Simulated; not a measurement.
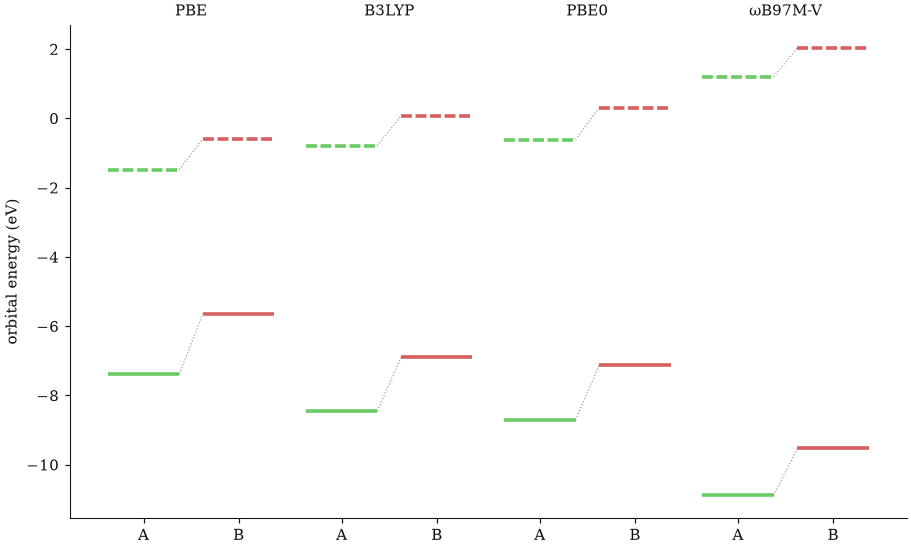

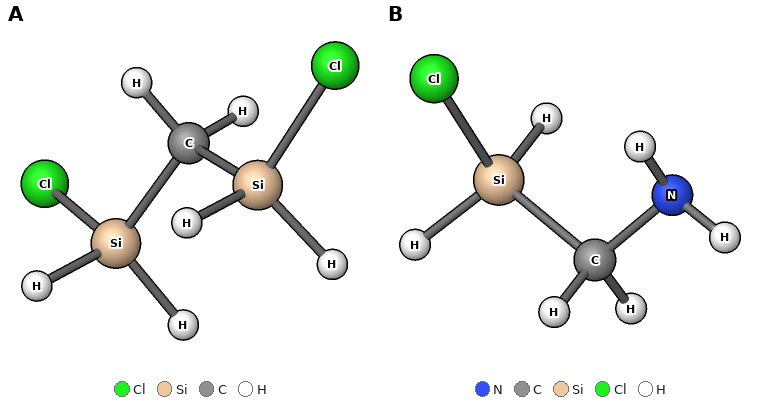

One change: A, CH₆Cl₂Si₂ (SMILES Cl[SiH2]C[SiH2]Cl), becomes B, CH₆ClNSi (SMILES NC[SiH2]Cl). SiH₂Cl (bound through Si) on C is replaced by NH₂. HOMO (solid) and LUMO (dashed) computed in def2-TZVPP at PBE0-D4/def2-TZVP geometries, both minima by their frequencies, gas phase. Empty levels above zero depend strongly on the basis.

**What does the change do to HOMO and LUMO?**

PBE: the HOMO rises by 1.75 eV, the LUMO rises by 0.89 eV, and the separation goes from 5.91 to 5.05 eV. B3LYP: the HOMO rises by 1.56 eV, the LUMO rises by 0.86 eV, and the separation goes from 7.66 to 6.96 eV. PBE0: the HOMO rises by 1.58 eV, the LUMO rises by 0.92 eV, and the separation goes from 8.09 to 7.43 eV. ωB97M-V: the HOMO rises by 1.36 eV, the LUMO rises by 0.84 eV, and the separation goes from 12.08 to 11.57 eV.

**Do the functionals agree on the effect?**

They agree on the direction for both levels; the HOMO shift lies between 1.36 and 1.75 eV and the LUMO shift between 0.84 and 0.92 eV, while the separations themselves differ by up to 6.5 eV between functionals.

Note: one conformer of each flexible molecule.
